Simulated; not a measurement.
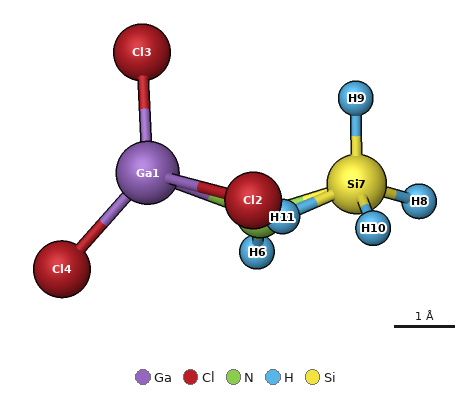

Figure 1. The input geometry (ball-and-stick view, seen on its broad side; atoms are numbered from 1 in the order of the input). Sticks mark near contacts. Bond lengths as drawn: Cl–Ga 2.24 to 2.59 Å, Ga–N 2.23 Å, H–N 1.06 Å, H–Si 1.46 to 1.49 Å and N–Si 1.82 Å.

# Geometry relaxation of GaSiNH$_{5}$Cl$_{3}$ (part 1 of 2)

The run: geometry relaxation of GaSiNH$_{5}$Cl$_{3}$. Method and program: RHF/def2-SVP.

The input holds or restrains some coordinates. It belongs to a series of runs on one base structure; here: pulled along the bonds that form and break, towards end A. Figures and captions count atoms from 1; the log counts them from 0 in places.

**Log**
```
The last accepted step is kept in [file] (removed where the run ends without a failure and the disk answers)
Engine: dft, aarch64-unknown-linux-gnu
Functional definition: HF
  exchange = exact_x
  correlation = 0
1443 factors; integrals over basis functions are off by at most 5.8e-4 eV
mean field evaluation 1: about -99242.9306 eV, gradient 3.3e1 eV
mean field evaluation 2: about -99242.9759 eV, gradient 3.3e1 eV
mean field evaluation 4: about -99246.1086 eV, gradient 3.7e0 eV
mean field evaluation 8: about -99246.1631 eV, gradient 1.8e-1 eV
mean field -99246.16338656 eV, -3647.2292329904 hartree, gradient 2.6e-5 eV, S^2 0.000000; 0 other end points of the search recorded, 0 dependent functions left out
the calculation of the forces begins
reference -99246.16338656 eV, -3647.2292329904 hartree; 54, 54 occupied and 89, 89 virtual orbitals, 1443 factors
relax step   1: F+E_penalty+E_count = -99246.16338656 eV  Δ(F+E_penalty+E_count) = +0.000e0 eV  max|allowed force component| = 5.340e0 eV/Å  E_restraint = 28.37757872 eV  max|allowed force component, restraints' pulls added| = 2.815e1 eV/Å  Δτ_max = 0.0000 Å  (36 SCF iters, accepted)
  distance Ga 0 - N 4 = 2.2300 Å
  distance H 10 - Cl 1 = 1.6323 Å
  distance Ga 0 - Cl 1 = 2.5900 Å
  distance H 10 - N 4 = 1.3432 Å
these checks for a lower state are left out or cut short: starts, cluster_reference, orbital_swaps, neighbouring_geometries, increment
1443 factors; integrals over basis functions are off by at most 6.1e-4 eV
mean field evaluation 16: about -99247.2088 eV, gradient 8.2e-3 eV
mean field -99247.20875899 eV, -3647.2676497185 hartree, gradient 8.3e-5 eV, S^2 0.000000; 0 other end points of the search recorded, 0 dependent functions left out
[... from here on the field's lines of each further geometry are left out, up to the last ...]
relax step   2: F+E_penalty+E_count = -99247.20875899 eV  Δ(F+E_penalty+E_count) = -1.045e0 eV  max|allowed force component| = 5.500e0 eV/Å  E_restraint = 12.76771984 eV  max|allowed force component, restraints' pulls added| = 1.885e1 eV/Å  Δτ_max = 0.1933 Å  (35 SCF iters, accepted)
relax step   3: F+E_penalty+E_count = -99248.28619231 eV  Δ(F+E_penalty+E_count) = -1.077e0 eV  max|allowed force component| = 5.235e0 eV/Å  E_restraint = 4.29135666 eV  max|allowed force component, restraints' pulls added| = 9.949e0 eV/Å  Δτ_max = 0.1947 Å  (34 SCF iters, accepted)
relax step   4: F+E_penalty+E_count = -99249.33515728 eV  Δ(F+E_penalty+E_count) = -1.049e0 eV  max|allowed force component| = 3.359e0 eV/Å  E_restraint = 0.49726249 eV  max|allowed force component, restraints' pulls added| = 3.930e0 eV/Å  Δτ_max = 0.1948 Å  (32 SCF iters, accepted)
relax step   5: F+E_penalty+E_count = -99250.50220780 eV  Δ(F+E_penalty+E_count) = -1.167e0 eV  max|allowed force component| = 2.564e0 eV/Å  E_restraint = 0.05186342 eV  max|allowed force component, restraints' pulls added| = 1.898e0 eV/Å  Δτ_max = 0.1944 Å  (31 SCF iters, accepted)
relax step   6: F+E_penalty+E_count = -99251.14998350 eV  Δ(F+E_penalty+E_count) = -6.478e-1 eV  max|allowed force component| = 2.782e0 eV/Å  E_restraint = 0.04854279 eV  max|allowed force component, restraints' pulls added| = 2.087e0 eV/Å  Δτ_max = 0.1913 Å  (33 SCF iters, accepted)
relax step   7: F+E_penalty+E_count = -99251.48564839 eV  Δ(F+E_penalty+E_count) = -3.357e-1 eV  max|allowed force component| = 1.761e0 eV/Å  E_restraint = 0.03439374 eV  max|allowed force component, restraints' pulls added| = 1.482e0 eV/Å  Δτ_max = 0.1947 Å  (32 SCF iters, accepted)
relax step   8: F+E_penalty+E_count = -99251.63814456 eV  Δ(F+E_penalty+E_count) = -1.525e-1 eV  max|allowed force component| = 1.256e0 eV/Å  E_restraint = 0.03404501 eV  max|allowed force component, restraints' pulls added| = 3.612e-1 eV/Å  Δτ_max = 0.2000 Å  (32 SCF iters, accepted)
relax step   9: F+E_penalty+E_count = -99251.68585146 eV  Δ(F+E_penalty+E_count) = -4.771e-2 eV  max|allowed force component| = 1.071e0 eV/Å  E_restraint = 0.03373538 eV  max|allowed force component, restraints' pulls added| = 1.024e-1 eV/Å  Δτ_max = 0.2000 Å  (32 SCF iters, accepted)
relax step  10: F+E_penalty+E_count = -99251.70029576 eV  Δ(F+E_penalty+E_count) = -1.444e-2 eV  max|allowed force component| = 1.045e0 eV/Å  E_restraint = 0.03248014 eV  max|allowed force component, restraints' pulls added| = 4.580e-1 eV/Å  Δτ_max = 0.1952 Å  (32 SCF iters, accepted)
relax step  11: F+E_penalty+E_count = -99251.74167075 eV  Δ(F+E_penalty+E_count) = -4.137e-2 eV  max|allowed force component| = 1.076e0 eV/Å  E_restraint = 0.03463152 eV  max|allowed force component, restraints' pulls added| = 1.090e-1 eV/Å  Δτ_max = 0.2000 Å  (31 SCF iters, accepted)
relax step  12: F+E_penalty+E_count = -99251.75155577 eV  Δ(F+E_penalty+E_count) = -9.885e-3 eV  max|allowed force component| = 1.157e0 eV/Å  E_restraint = 0.03439534 eV  max|allowed force component, restraints' pulls added| = 4.446e-1 eV/Å  Δτ_max = 0.1995 Å  (33 SCF iters, accepted)
relax step  13: F+E_penalty+E_count = -99251.75981319 eV  Δ(F+E_penalty+E_count) = -8.257e-3 eV  max|allowed force component| = 1.161e0 eV/Å  E_restraint = 0.03068675 eV  max|allowed force component, restraints' pulls added| = 4.003e-1 eV/Å  Δτ_max = 0.1041 Å  (32 SCF iters, accepted)
relax step  14: F+E_penalty+E_count = -99251.78960318 eV  Δ(F+E_penalty+E_count) = -2.979e-2 eV  max|allowed force component| = 1.106e0 eV/Å  E_restraint = 0.03467575 eV  max|allowed force component, restraints' pulls added| = 4.764e-2 eV/Å  Δτ_max = 0.2000 Å  (32 SCF iters, accepted)
relax step  15: F+E_penalty+E_count = -99251.79274311 eV  Δ(F+E_penalty+E_count) = -3.140e-3 eV  max|allowed force component| = 1.141e0 eV/Å  E_restraint = 0.03372426 eV  max|allowed force component, restraints' pulls added| = 4.664e-1 eV/Å  Δτ_max = 0.1951 Å  (33 SCF iters, accepted)
relax step  16: F+E_penalty+E_count = -99251.80694228 eV  Δ(F+E_penalty+E_count) = -1.420e-2 eV  max|allowed force component| = 1.351e0 eV/Å  E_restraint = 0.03507811 eV  max|allowed force component, restraints' pulls added| = 1.682e-1 eV/Å  Δτ_max = 0.1601 Å  (33 SCF iters, accepted)
relax step  17: F+E_penalty+E_count = -99251.80018101 eV  Δ(F+E_penalty+E_count) = +6.761e-3 eV  max|allowed force component| = 1.141e0 eV/Å  E_restraint = 0.03495324 eV  max|allowed force component, restraints' pulls added| = 3.598e-1 eV/Å  Δτ_max = 0.0782 Å  (34 SCF iters, rejected (line search))
the calculation of the forces begins
reference -99251.81025821 eV, -3647.4367516959 hartree; 54, 54 occupied and 89, 89 virtual orbitals, 1443 factors
relax step  18: F+E_penalty+E_count = -99251.81025821 eV  Δ(F+E_penalty+E_count) = -3.316e-3 eV  max|allowed force component| = 1.188e0 eV/Å  E_restraint = 0.03508203 eV  max|allowed force component, restraints' pulls added| = 2.270e-2 eV/Å  Δτ_max = 0.0381 Å  (34 SCF iters, accepted)
```

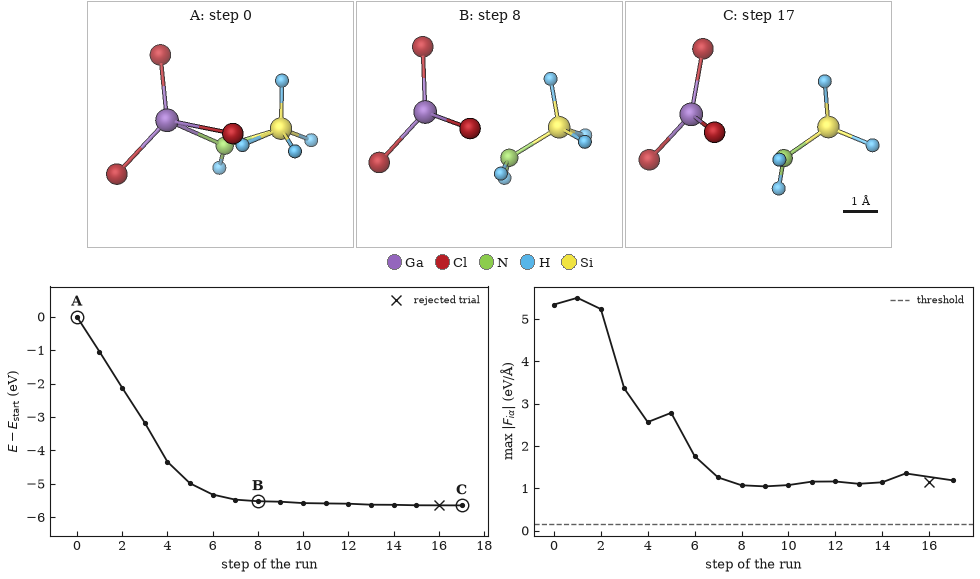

Figure 2. Frames of the restrained relaxation (ball-and-stick view, seen on its broad side) above the curves, on which the letters mark them (the first geometry is step 0 here and step 1 in the log).

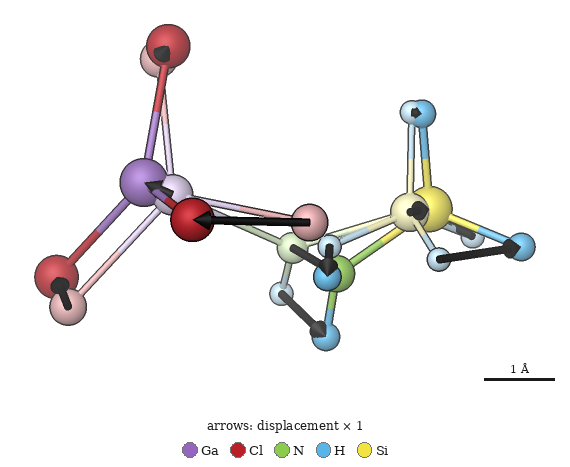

Figure 3. Start (faint) and end (solid) with the displacements as black arrows, at true length (ball-and-stick view, seen on its broad side). The two geometries are laid on each other by the best rigid fit. The energy falls by 5.647 eV in 17 geometry steps. Largest force component: 5.3 eV/Å at the start, 1.2 eV/Å at the end. The line search rejected the trial step at point 16 (counted from 0) and went back. The atom that moves furthest after the best rigid fit is Cl2 (1.74 Å). By element the largest moves are Cl 1.74 Å, H 1.69 Å, N 1.01 Å, Si 0.45 Å, Ga 0.45 Å. Among the contacts that change: Si7–H11 1.492 → 2.411 Å, Ga1–N5 2.230 → 3.111 Å, Ga1–Cl2 2.590 → 2.210 Å, N5–H11 1.343 → 1.028 Å. New bonds form: N5–H11 (1.34 → 1.03 Å). Bonds break: Ga1–N5 (2.23 → 3.11 Å), Si7–H11 (1.49 → 2.41 Å). Among the angles that change: N5–Si7–H10 109.5° → 113.5°, H6–N5–Si7 120.0° → 117.5°, N5–Si7–H8 109.5° → 107.4°. (Atoms are counted from 1 in the order of the input.)

```
  distance Ga 0 - N 4 = 3.1112 Å
  distance H 10 - Cl 1 = 2.5796 Å
  distance Ga 0 - Cl 1 = 2.2100 Å
  distance H 10 - N 4 = 1.0285 Å
1443 factors; integrals over basis functions are off by at most 7.0e-4 eV
mean field -99251.81025821 eV, -3647.4367516959 hartree, gradient 2.5e-5 eV, S^2 0.000000; 1 other end points of the search recorded, 0 dependent functions left out
the calculation of the forces begins
reference -99251.81025821 eV, -3647.4367516959 hartree; 54, 54 occupied and 89, 89 virtual orbitals, 1443 factors
Total energy: -99251.81025821 eV, -3647.4367516959 hartree
Atom 0 at     0.008408     0.297345    -0.329581 Å, force    -0.363776    -0.100388     1.120728 eV/Å
Atom 1 at    -0.811659     1.159114     1.532925 Å, force     0.301614    -0.071338    -0.823978 eV/Å
Atom 2 at     2.106033     0.392466    -0.680524 Å, force    -0.000975     0.002504    -0.003942 eV/Å
Atom 3 at    -1.348746    -0.331393    -1.846287 Å, force    -0.001982    -0.002381    -0.004141 eV/Å
Atom 4 at    -0.161695    -2.115452     1.627265 Å, force    -0.289300     1.188112     0.141928 eV/Å
Atom 5 at    -0.928183    -2.696770     1.337378 Å, force    -0.012198    -0.005161     0.001518 eV/Å
Atom 6 at     1.286968    -2.912669     2.198134 Å, force     0.004918    -0.022502    -0.000664 eV/Å
Atom 7 at     1.657797    -3.929660     1.190545 Å, force     0.005517     0.002608     0.001516 eV/Å
Atom 8 at     2.350736    -1.896393     2.334313 Å, force    -0.013426    -0.001115     0.009821 eV/Å
Atom 9 at     1.112096    -3.591858     3.506582 Å, force     0.004668     0.002997    -0.008345 eV/Å
Atom 10 at    -0.525554    -1.323332     2.173050 Å, force     0.364939    -0.993335    -0.434441 eV/Å
Dipole moment:    -0.127079    -0.287745     0.183835 e Å
```

**Trajectory as extended XYZ (Å, eV, eV/Å), 18 frames, from step=1 to step=18**
```
11
Properties=species:S:1:pos:R:3:forces:R:3 step=1 energy=-99246.16339
Ga    0.0000    0.0000    0.0000    0.2104  -3.2291  -0.1562
Cl    0.0000    0.0000    2.5900   -0.3232   2.8368  -1.7448
Cl    1.9398    0.0000   -1.1200   -1.1776   0.7261   0.8093
Cl   -1.9398    0.0000   -1.1200    1.2268   0.5051   0.9039
N     0.0932   -2.1142    0.7032    1.0096   2.1394   1.5063
H    -0.4251   -2.8722    0.1737    0.4314   1.4186   2.0851
Si    1.0593   -2.5382    2.1862    3.6020  -4.5702  -0.1361
H     1.2435   -3.9851    2.2506   -0.0335  -0.4579  -0.1538
H     2.3633   -1.8847    2.1217    0.1899   0.1648   0.0277
H     0.3472   -2.0854    3.3776    0.2046  -1.2650   0.5126
H     0.0648   -1.4688    1.8808   -5.3405   1.7315  -3.6540
11
Properties=species:S:1:pos:R:3:forces:R:3 step=2 energy=-99247.20876
Ga   -0.0045    0.1498    0.0311    0.3436  -2.5278   0.5404
Cl   -0.0105    0.1880    2.5461   -0.2055   1.9811  -2.3987
Cl    1.9252    0.0111   -1.1096   -1.3119   0.6978   0.8879
Cl   -1.9258    0.0083   -1.1092    1.2657   0.4827   0.9384
N     0.1130   -2.2415    0.7734    2.2230   4.0068   2.4014
H    -0.4310   -2.8819    0.1918   -0.6373   0.4685   1.7744
Si    1.0971   -2.5869    2.2027    2.9028  -3.1330   0.3729
H     1.2476   -4.0022    2.2513    0.3226  -1.2460   0.2549
H     2.3680   -1.8826    2.1219    0.3195   0.1343   0.0026
H     0.3524   -2.1019    3.3802    0.2776  -0.7220   0.2240
H     0.0147   -1.6087    1.7641   -5.5000  -0.1425  -4.9980
11
Properties=species:S:1:pos:R:3:forces:R:3 step=3 energy=-99248.28619
Ga   -0.0084    0.2855    0.0698    0.4128  -2.1055   0.4686
Cl   -0.0063    0.3397    2.4870   -0.1678   1.2793  -2.5878
Cl    1.9064    0.0204   -1.0965   -1.4250   0.7564   0.9772
Cl   -1.9083    0.0143   -1.0963    1.3094   0.5401   1.0027
N     0.1469   -2.3389    0.8307    1.6583   2.3646   0.3042
H    -0.4439   -2.8834    0.2113   -0.3831   0.4105   1.4760
Si    1.1295   -2.6203    2.2165    2.3263  -2.1451   0.7741
H     1.2555   -4.0219    2.2589    0.6369  -1.6791   0.5839
H     2.3737   -1.8804    2.1219    0.4873   0.1267   0.0469
H     0.3565   -2.1058    3.3802    0.3797  -0.5463   0.0405
H    -0.0555   -1.7578    1.6604   -5.2348   0.9984  -3.0862
11
Properties=species:S:1:pos:R:3:forces:R:3 step=4 energy=-99249.33516
Ga   -0.0091    0.4156    0.0957    0.3978  -1.8331   0.0068
Cl    0.0086    0.4982    2.3749   -0.1422   0.7757  -1.9083
Cl    1.8629    0.0516   -1.0640   -1.1542   0.7743   0.8295
Cl   -1.8681    0.0356   -1.0639    1.0295   0.5784   0.8634
N     0.1756   -2.4583    0.8512    1.0203   3.0788   1.4313
H    -0.4446   -2.8994    0.2304   -0.7777  -0.6213   0.0624
Si    1.1594   -2.6617    2.2270    1.3495  -1.4079   0.4610
H     1.2873   -4.0708    2.2902    0.8295  -1.4491   0.7903
H     2.3867   -1.8814    2.1257    0.4148   0.0054   0.0491
H     0.3711   -2.1214    3.3788    0.3919  -0.4054  -0.0319
H    -0.1836   -1.8566    1.5979   -3.3591   0.5041  -2.5535
```

The run behind this (11 atoms in its input) took 35 s of wall time on 4 threads of Arm Neoverse V2, with a peak memory of 0.42 GiB. The command was `dft run input.yaml --threads 4 --pin off --max-ram 5120MiB --backend cpu --events-out ev --progress --plain --runs-dir out`. The host was shared with other jobs. The program was a development build.
